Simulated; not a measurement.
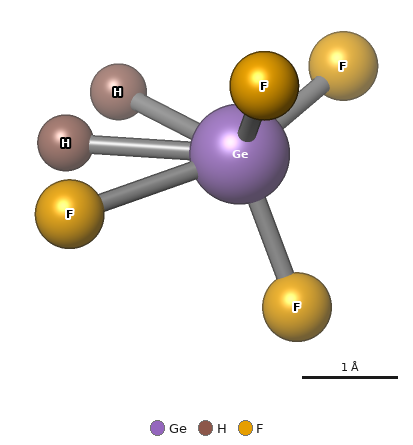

Fig. 1: The starting structure (ball-and-stick view, seen at a tilt). Sticks mark near contacts.

## GeH2F4: molecular dynamics (part 1 of 3)

- system: GeH2F4
- method: RKS BLYP-D4/def2-SVP

It belongs to a series of runs on one base structure; here: dynamics from the highest image of the converged band.

## Input
```yaml
crystal:
  periodic: [false, false, false]
  atoms:
    - { symbol: Ge, position_ang: [-0.414267, 0.03932, -0.126996] }
    - { symbol: H, position_ang: [0.797578, -0.005257, 1.224889] }
    - { symbol: F, position_ang: [-0.989667, -1.430564, -0.841927] }
    - { symbol: F, position_ang: [-0.623927, 1.478163, -1.070875] }
    - { symbol: F, position_ang: [-1.568601, 0.291155, 1.163949] }
    - { symbol: H, position_ang: [1.390229, -0.135991, 0.44912] }
    - { symbol: F, position_ang: [1.408455, -0.236826, -0.79816] }
basis:
  gaussian: { orbitals: def2-SVP }
hamiltonian:
  xc: blyp
  dispersion: d4
md:
  timestep: 0.5
  n_steps: 200
  ensemble: nve
  temperature: 300.0
  initial_velocities: maxwell_boltzmann
  seed: 10000
```

Command:
```bash
dft run input.yaml --threads 2 --pin off --max-ram 3072MiB --backend cpu --events-out ev --progress --plain --runs-dir out
```

## Log
```
Engine: dft, x86_64-unknown-linux-gnu
Functional definition: BLYP
  parameter beta = 0.0042
  parameter a = 0.04918
  parameter b = 0.132
  parameter c = 0.2533
  parameter d = 0.349
  exchange = b88_x(beta = beta)
  correlation = lyp_c(a = a, b = b, c = c, d = d)
1059 factors; their error is unknown
mean field evaluation 1: about -67397.4060 eV, gradient 6.9e1 eV
mean field evaluation 2: about -67365.7767 eV, gradient 1.6e2 eV
mean field evaluation 4: about -67404.3342 eV, gradient 7.6e0 eV
mean field evaluation 8: about -67404.3607 eV, gradient 1.4e-1 eV
mean field evaluation 16: about -67404.3608 eV, gradient 3.2e-5 eV
mean field -67404.36078442 eV, -2477.0645705108 hartree, gradient 3.2e-5 eV, S^2 0.000000; 0 other end points of the search recorded, 0 dependent functions left out
the calculation of the forces begins
reference -67404.36104923 eV, -2477.0645802423 hartree; 35, 35 occupied and 63, 63 virtual orbitals, 1059 factors
md step     0: t =     0.00 fs  T =   300.0 K  F+E_penalty+E_count = -67404.60658645 eV  E_kin = 0.193890 eV  conserved = -67404.41269645 eV  (28 SCF iters)
these checks for a lower state are left out or cut short: starts, cluster_reference, orbital_swaps, neighbouring_geometries, increment
1059 factors; their error is unknown
mean field -67404.35940000 eV, -2477.0645196344 hartree, gradient 4.5e-6 eV, S^2 0.000000; 0 other end points of the search recorded, 0 dependent functions left out
the calculation of the forces begins
reference -67404.35966488 eV, -2477.0645293683 hartree; 35, 35 occupied and 63, 63 virtual orbitals, 1059 factors
md step     1: t =     0.50 fs  T =   298.3 K  F+E_penalty+E_count = -67404.60546768 eV  E_kin = 0.192777 eV  conserved = -67404.41269038 eV  (31 SCF iters, 3 dispersion substeps)
[... from here on the SCF iterations and repeated set-up lines of each step are left out, up to the last step ...]
md step     2: t =     1.00 fs  T =   294.4 K  F+E_penalty+E_count = -67404.60296470 eV  E_kin = 0.190288 eV  conserved = -67404.41267656 eV  (32 SCF iters, 3 dispersion substeps)
md step     3: t =     1.50 fs  T =   288.8 K  F+E_penalty+E_count = -67404.59929687 eV  E_kin = 0.186641 eV  conserved = -67404.41265580 eV  (31 SCF iters, 3 dispersion substeps)
md step     4: t =     2.00 fs  T =   281.9 K  F+E_penalty+E_count = -67404.59479626 eV  E_kin = 0.182165 eV  conserved = -67404.41263104 eV  (31 SCF iters, 3 dispersion substeps)
md step     5: t =     2.50 fs  T =   274.3 K  F+E_penalty+E_count = -67404.58987385 eV  E_kin = 0.177271 eV  conserved = -67404.41260324 eV  (31 SCF iters, 3 dispersion substeps)
md step     6: t =     3.00 fs  T =   266.8 K  F+E_penalty+E_count = -67404.58499215 eV  E_kin = 0.172418 eV  conserved = -67404.41257444 eV  (31 SCF iters, 3 dispersion substeps)
md step     7: t =     3.50 fs  T =   260.1 K  F+E_penalty+E_count = -67404.58063466 eV  E_kin = 0.168088 eV  conserved = -67404.41254617 eV  (31 SCF iters, 3 dispersion substeps)
md step     8: t =     4.00 fs  T =   254.9 K  F+E_penalty+E_count = -67404.57727972 eV  E_kin = 0.164760 eV  conserved = -67404.41251985 eV  (31 SCF iters, 3 dispersion substeps)
md step     9: t =     4.50 fs  T =   252.0 K  F+E_penalty+E_count = -67404.57537737 eV  E_kin = 0.162881 eV  conserved = -67404.41249667 eV  (31 SCF iters, 3 dispersion substeps)
md step    10: t =     5.00 fs  T =   252.0 K  F+E_penalty+E_count = -67404.57532950 eV  E_kin = 0.162853 eV  conserved = -67404.41247678 eV  (31 SCF iters, 3 dispersion substeps)
md step    11: t =     5.50 fs  T =   255.3 K  F+E_penalty+E_count = -67404.57747899 eV  E_kin = 0.165017 eV  conserved = -67404.41246212 eV  (32 SCF iters, 3 dispersion substeps)
md step    12: t =     6.00 fs  T =   262.5 K  F+E_penalty+E_count = -67404.58209717 eV  E_kin = 0.169645 eV  conserved = -67404.41245234 eV  (32 SCF iters, 3 dispersion substeps)
md step    13: t =     6.50 fs  T =   273.8 K  F+E_penalty+E_count = -67404.58938154 eV  E_kin = 0.176934 eV  conserved = -67404.41244711 eV  (32 SCF iters, 3 dispersion substeps)
md step    14: t =     7.00 fs  T =   289.4 K  F+E_penalty+E_count = -67404.59945531 eV  E_kin = 0.187007 eV  conserved = -67404.41244811 eV  (32 SCF iters, 3 dispersion substeps)
md step    15: t =     7.50 fs  T =   309.3 K  F+E_penalty+E_count = -67404.61235984 eV  E_kin = 0.199904 eV  conserved = -67404.41245603 eV  (32 SCF iters, 3 dispersion substeps)
md step    16: t =     8.00 fs  T =   333.5 K  F+E_penalty+E_count = -67404.62804459 eV  E_kin = 0.215572 eV  conserved = -67404.41247245 eV  (32 SCF iters, 3 dispersion substeps)
md step    17: t =     8.50 fs  T =   361.8 K  F+E_penalty+E_count = -67404.64634444 eV  E_kin = 0.233844 eV  conserved = -67404.41250067 eV  (28 SCF iters, 3 dispersion substeps)
md step    18: t =     9.00 fs  T =   393.6 K  F+E_penalty+E_count = -67404.66694129 eV  E_kin = 0.254397 eV  conserved = -67404.41254406 eV  (32 SCF iters, 3 dispersion substeps)
md step    19: t =     9.50 fs  T =   428.2 K  F+E_penalty+E_count = -67404.68931915 eV  E_kin = 0.276714 eV  conserved = -67404.41260508 eV  (32 SCF iters, 3 dispersion substeps)
md step    20: t =    10.00 fs  T =   464.3 K  F+E_penalty+E_count = -67404.71273348 eV  E_kin = 0.300051 eV  conserved = -67404.41268298 eV  (30 SCF iters, 3 dispersion substeps)
md step    21: t =    10.50 fs  T =   500.5 K  F+E_penalty+E_count = -67404.73623827 eV  E_kin = 0.323470 eV  conserved = -67404.41276792 eV  (30 SCF iters, 3 dispersion substeps)
md step    22: t =    11.00 fs  T =   535.4 K  F+E_penalty+E_count = -67404.75883894 eV  E_kin = 0.346002 eV  conserved = -67404.41283730 eV  (30 SCF iters, 3 dispersion substeps)
md step    23: t =    11.50 fs  T =   567.8 K  F+E_penalty+E_count = -67404.77981645 eV  E_kin = 0.366958 eV  conserved = -67404.41285837 eV  (30 SCF iters, 3 dispersion substeps)
md step    24: t =    12.00 fs  T =   597.8 K  F+E_penalty+E_count = -67404.79917479 eV  E_kin = 0.386368 eV  conserved = -67404.41280669 eV  (29 SCF iters, 3 dispersion substeps)
md step    25: t =    12.50 fs  T =   627.1 K  F+E_penalty+E_count = -67404.81797163 eV  E_kin = 0.405286 eV  conserved = -67404.41268517 eV  (28 SCF iters, 3 dispersion substeps)
md step    26: t =    13.00 fs  T =   658.6 K  F+E_penalty+E_count = -67404.83819663 eV  E_kin = 0.425650 eV  conserved = -67404.41254663 eV  (29 SCF iters, 3 dispersion substeps)
md step    27: t =    13.50 fs  T =   695.5 K  F+E_penalty+E_count = -67404.86196628 eV  E_kin = 0.449492 eV  conserved = -67404.41247436 eV  (29 SCF iters, 3 dispersion substeps)
md step    28: t =    14.00 fs  T =   739.3 K  F+E_penalty+E_count = -67404.89033288 eV  E_kin = 0.477806 eV  conserved = -67404.41252644 eV  (28 SCF iters, 3 dispersion substeps)
md step    29: t =    14.50 fs  T =   788.8 K  F+E_penalty+E_count = -67404.92249911 eV  E_kin = 0.509813 eV  conserved = -67404.41268652 eV  (29 SCF iters, 3 dispersion substeps)
md step    30: t =    15.00 fs  T =   840.5 K  F+E_penalty+E_count = -67404.95610961 eV  E_kin = 0.543238 eV  conserved = -67404.41287173 eV  (29 SCF iters, 3 dispersion substeps)
md step    31: t =    15.50 fs  T =   890.4 K  F+E_penalty+E_count = -67404.98848922 eV  E_kin = 0.575498 eV  conserved = -67404.41299160 eV  (28 SCF iters, 3 dispersion substeps)
md step    32: t =    16.00 fs  T =   936.1 K  F+E_penalty+E_count = -67405.01798458 eV  E_kin = 0.604981 eV  conserved = -67404.41300311 eV  (28 SCF iters, 3 dispersion substeps)
md step    33: t =    16.50 fs  T =   977.4 K  F+E_penalty+E_count = -67405.04461047 eV  E_kin = 0.631689 eV  conserved = -67404.41292150 eV  (27 SCF iters, 3 dispersion substeps)
md step    34: t =    17.00 fs  T =  1016.6 K  F+E_penalty+E_count = -67405.06981262 eV  E_kin = 0.657015 eV  conserved = -67404.41279738 eV  (30 SCF iters, 3 dispersion substeps)
md step    35: t =    17.50 fs  T =  1056.8 K  F+E_penalty+E_count = -67405.09567641 eV  E_kin = 0.682989 eV  conserved = -67404.41268716 eV  (30 SCF iters, 3 dispersion substeps)
md step    36: t =    18.00 fs  T =  1100.7 K  F+E_penalty+E_count = -67405.12403115 eV  E_kin = 0.711396 eV  conserved = -67404.41263486 eV  (28 SCF iters, 3 dispersion substeps)
md step    37: t =    18.50 fs  T =  1149.7 K  F+E_penalty+E_count = -67405.15574196 eV  E_kin = 0.743079 eV  conserved = -67404.41266306 eV  (28 SCF iters, 3 dispersion substeps)
md step    38: t =    19.00 fs  T =  1203.1 K  F+E_penalty+E_count = -67405.19031429 eV  E_kin = 0.777538 eV  conserved = -67404.41277655 eV  (28 SCF iters, 3 dispersion substeps)
md step    39: t =    19.50 fs  T =  1257.7 K  F+E_penalty+E_count = -67405.22583290 eV  E_kin = 0.812877 eV  conserved = -67404.41295594 eV  (26 SCF iters, 3 dispersion substeps)
md step    40: t =    20.00 fs  T =  1309.2 K  F+E_penalty+E_count = -67405.25930456 eV  E_kin = 0.846154 eV  conserved = -67404.41315094 eV  (27 SCF iters, 3 dispersion substeps)
md step    41: t =    20.50 fs  T =  1352.6 K  F+E_penalty+E_count = -67405.28748267 eV  E_kin = 0.874201 eV  conserved = -67404.41328214 eV  (27 SCF iters, 3 dispersion substeps)
md step    42: t =    21.00 fs  T =  1384.6 K  F+E_penalty+E_count = -67405.30813130 eV  E_kin = 0.894869 eV  conserved = -67404.41326273 eV  (27 SCF iters, 3 dispersion substeps)
md step    43: t =    21.50 fs  T =  1405.4 K  F+E_penalty+E_count = -67405.32135160 eV  E_kin = 0.908301 eV  conserved = -67404.41305073 eV  (27 SCF iters, 3 dispersion substeps)
md step    44: t =    22.00 fs  T =  1419.5 K  F+E_penalty+E_count = -67405.33016180 eV  E_kin = 0.917448 eV  conserved = -67404.41271396 eV  (26 SCF iters, 3 dispersion substeps)
md step    45: t =    22.50 fs  T =  1434.4 K  F+E_penalty+E_count = -67405.33946299 eV  E_kin = 0.927042 eV  conserved = -67404.41242125 eV  (26 SCF iters, 3 dispersion substeps)
md step    46: t =    23.00 fs  T =  1456.2 K  F+E_penalty+E_count = -67405.35350248 eV  E_kin = 0.941155 eV  conserved = -67404.41234700 eV  (27 SCF iters, 3 dispersion substeps)
md step    47: t =    23.50 fs  T =  1486.7 K  F+E_penalty+E_count = -67405.37337153 eV  E_kin = 0.960850 eV  conserved = -67404.41252184 eV  (26 SCF iters, 3 dispersion substeps)
md step    48: t =    24.00 fs  T =  1522.1 K  F+E_penalty+E_count = -67405.39655846 eV  E_kin = 0.983749 eV  conserved = -67404.41280916 eV  (26 SCF iters, 3 dispersion substeps)
md step    49: t =    24.50 fs  T =  1556.4 K  F+E_penalty+E_count = -67405.41891433 eV  E_kin = 1.005891 eV  conserved = -67404.41302341 eV  (28 SCF iters, 3 dispersion substeps)
md step    50: t =    25.00 fs  T =  1584.9 K  F+E_penalty+E_count = -67405.43737012 eV  E_kin = 1.024306 eV  conserved = -67404.41306367 eV  (27 SCF iters, 3 dispersion substeps)
md step    51: t =    25.50 fs  T =  1606.9 K  F+E_penalty+E_count = -67405.45147068 eV  E_kin = 1.038524 eV  conserved = -67404.41294660 eV  (27 SCF iters, 3 dispersion substeps)
md step    52: t =    26.00 fs  T =  1625.2 K  F+E_penalty+E_count = -67405.46315610 eV  E_kin = 1.050393 eV  conserved = -67404.41276276 eV  (26 SCF iters, 3 dispersion substeps)
md step    53: t =    26.50 fs  T =  1644.5 K  F+E_penalty+E_count = -67405.47543435 eV  E_kin = 1.062830 eV  conserved = -67404.41260473 eV  (27 SCF iters, 3 dispersion substeps)
md step    54: t =    27.00 fs  T =  1668.5 K  F+E_penalty+E_count = -67405.49090421 eV  E_kin = 1.078365 eV  conserved = -67404.41253902 eV  (27 SCF iters, 3 dispersion substeps)
md step    55: t =    27.50 fs  T =  1699.0 K  F+E_penalty+E_count = -67405.51067629 eV  E_kin = 1.098082 eV  conserved = -67404.41259460 eV  (28 SCF iters, 3 dispersion substeps)
md step    56: t =    28.00 fs  T =  1734.7 K  F+E_penalty+E_count = -67405.53389439 eV  E_kin = 1.121132 eV  conserved = -67404.41276264 eV  (27 SCF iters, 3 dispersion substeps)
md step    57: t =    28.50 fs  T =  1771.4 K  F+E_penalty+E_count = -67405.55788207 eV  E_kin = 1.144886 eV  conserved = -67404.41299612 eV  (27 SCF iters, 3 dispersion substeps)
md step    58: t =    29.00 fs  T =  1803.7 K  F+E_penalty+E_count = -67405.57892283 eV  E_kin = 1.165714 eV  conserved = -67404.41320919 eV  (28 SCF iters, 3 dispersion substeps)
md step    59: t =    29.50 fs  T =  1826.3 K  F+E_penalty+E_count = -67405.59364587 eV  E_kin = 1.180354 eV  conserved = -67404.41329187 eV  (27 SCF iters, 3 dispersion substeps)
md step    60: t =    30.00 fs  T =  1837.5 K  F+E_penalty+E_count = -67405.60074371 eV  E_kin = 1.187588 eV  conserved = -67404.41315599 eV  (28 SCF iters, 3 dispersion substeps)
md step    61: t =    30.50 fs  T =  1840.4 K  F+E_penalty+E_count = -67405.60226919 eV  E_kin = 1.189457 eV  conserved = -67404.41281243 eV  (28 SCF iters, 3 dispersion substeps)
md step    62: t =    31.00 fs  T =  1842.7 K  F+E_penalty+E_count = -67405.60338342 eV  E_kin = 1.190965 eV  conserved = -67404.41241808 eV  (28 SCF iters, 3 dispersion substeps)
md step    63: t =    31.50 fs  T =  1853.2 K  F+E_penalty+E_count = -67405.60995249 eV  E_kin = 1.197745 eV  conserved = -67404.41220759 eV  (28 SCF iters, 3 dispersion substeps)
md step    64: t =    32.00 fs  T =  1876.5 K  F+E_penalty+E_count = -67405.62508805 eV  E_kin = 1.212772 eV  conserved = -67404.41231651 eV  (28 SCF iters, 3 dispersion substeps)
md step    65: t =    32.50 fs  T =  1910.1 K  F+E_penalty+E_count = -67405.64717849 eV  E_kin = 1.234515 eV  conserved = -67404.41266334 eV  (28 SCF iters, 3 dispersion substeps)
md step    66: t =    33.00 fs  T =  1946.5 K  F+E_penalty+E_count = -67405.67106736 eV  E_kin = 1.258042 eV  conserved = -67404.41302537 eV  (28 SCF iters, 3 dispersion substeps)
md step    67: t =    33.50 fs  T =  1977.6 K  F+E_penalty+E_count = -67405.69131875 eV  E_kin = 1.278100 eV  conserved = -67404.41321856 eV  (27 SCF iters, 3 dispersion substeps)
md step    68: t =    34.00 fs  T =  1998.8 K  F+E_penalty+E_count = -67405.70500416 eV  E_kin = 1.291807 eV  conserved = -67404.41319740 eV  (28 SCF iters, 3 dispersion substeps)
md step    69: t =    34.50 fs  T =  2010.6 K  F+E_penalty+E_count = -67405.71247517 eV  E_kin = 1.299446 eV  conserved = -67404.41302919 eV  (27 SCF iters, 3 dispersion substeps)
md step    70: t =    35.00 fs  T =  2017.0 K  F+E_penalty+E_count = -67405.71639501 eV  E_kin = 1.303576 eV  conserved = -67404.41281933 eV  (28 SCF iters, 3 dispersion substeps)
md step    71: t =    35.50 fs  T =  2023.0 K  F+E_penalty+E_count = -67405.72010750 eV  E_kin = 1.307449 eV  conserved = -67404.41265809 eV  (28 SCF iters, 3 dispersion substeps)
md step    72: t =    36.00 fs  T =  2032.5 K  F+E_penalty+E_count = -67405.72618912 eV  E_kin = 1.313589 eV  conserved = -67404.41260021 eV  (27 SCF iters, 3 dispersion substeps)
md step    73: t =    36.50 fs  T =  2046.9 K  F+E_penalty+E_count = -67405.73554697 eV  E_kin = 1.322884 eV  conserved = -67404.41266287 eV  (27 SCF iters, 3 dispersion substeps)
md step    74: t =    37.00 fs  T =  2064.6 K  F+E_penalty+E_count = -67405.74714567 eV  E_kin = 1.334322 eV  conserved = -67404.41282353 eV  (26 SCF iters, 3 dispersion substeps)
md step    75: t =    37.50 fs  T =  2081.7 K  F+E_penalty+E_count = -67405.75840014 eV  E_kin = 1.345385 eV  conserved = -67404.41301523 eV  (28 SCF iters, 3 dispersion substeps)
md step    76: t =    38.00 fs  T =  2093.7 K  F+E_penalty+E_count = -67405.76626783 eV  E_kin = 1.353132 eV  conserved = -67404.41313553 eV  (28 SCF iters, 3 dispersion substeps)
md step    77: t =    38.50 fs  T =  2097.8 K  F+E_penalty+E_count = -67405.76887956 eV  E_kin = 1.355799 eV  conserved = -67404.41308021 eV  (28 SCF iters, 3 dispersion substeps)
md step    78: t =    39.00 fs  T =  2095.4 K  F+E_penalty+E_count = -67405.76709907 eV  E_kin = 1.354279 eV  conserved = -67404.41281968 eV  (28 SCF iters, 3 dispersion substeps)
md step    79: t =    39.50 fs  T =  2092.5 K  F+E_penalty+E_count = -67405.76487433 eV  E_kin = 1.352407 eV  conserved = -67404.41246744 eV  (28 SCF iters, 3 dispersion substeps)
md step    80: t =    40.00 fs  T =  2096.9 K  F+E_penalty+E_count = -67405.76745902 eV  E_kin = 1.355212 eV  conserved = -67404.41224676 eV  (27 SCF iters, 3 dispersion substeps)
md step    81: t =    40.50 fs  T =  2113.2 K  F+E_penalty+E_count = -67405.77810441 eV  E_kin = 1.365779 eV  conserved = -67404.41232531 eV  (27 SCF iters, 3 dispersion substeps)
md step    82: t =    41.00 fs  T =  2139.8 K  F+E_penalty+E_count = -67405.79562588 eV  E_kin = 1.382963 eV  conserved = -67404.41266270 eV  (27 SCF iters, 3 dispersion substeps)
md step    83: t =    41.50 fs  T =  2169.2 K  F+E_penalty+E_count = -67405.81498815 eV  E_kin = 1.401940 eV  conserved = -67404.41304772 eV  (27 SCF iters, 3 dispersion substeps)
md step    84: t =    42.00 fs  T =  2192.7 K  F+E_penalty+E_count = -67405.83040869 eV  E_kin = 1.417133 eV  conserved = -67404.41327598 eV  (26 SCF iters, 3 dispersion substeps)
md step    85: t =    42.50 fs  T =  2205.1 K  F+E_penalty+E_count = -67405.83842983 eV  E_kin = 1.425150 eV  conserved = -67404.41328008 eV  (28 SCF iters, 3 dispersion substeps)
md step    86: t =    43.00 fs  T =  2206.3 K  F+E_penalty+E_count = -67405.83902494 eV  E_kin = 1.425906 eV  conserved = -67404.41311927 eV  (27 SCF iters, 3 dispersion substeps)
md step    87: t =    43.50 fs  T =  2200.0 K  F+E_penalty+E_count = -67405.83476683 eV  E_kin = 1.421864 eV  conserved = -67404.41290254 eV  (28 SCF iters, 3 dispersion substeps)
md step    88: t =    44.00 fs  T =  2191.6 K  F+E_penalty+E_count = -67405.82916795 eV  E_kin = 1.416445 eV  conserved = -67404.41272300 eV  (26 SCF iters, 3 dispersion substeps)
```

The BLYP-D4/def2-SVP dynamics run behind this (7 atoms in its input) took 2.5 min of wall time on 2 threads of Intel Xeon 6975P-C (Granite Rapids), with a peak memory of 0.16 GiB. The host was shared with other jobs. The program was a development build.
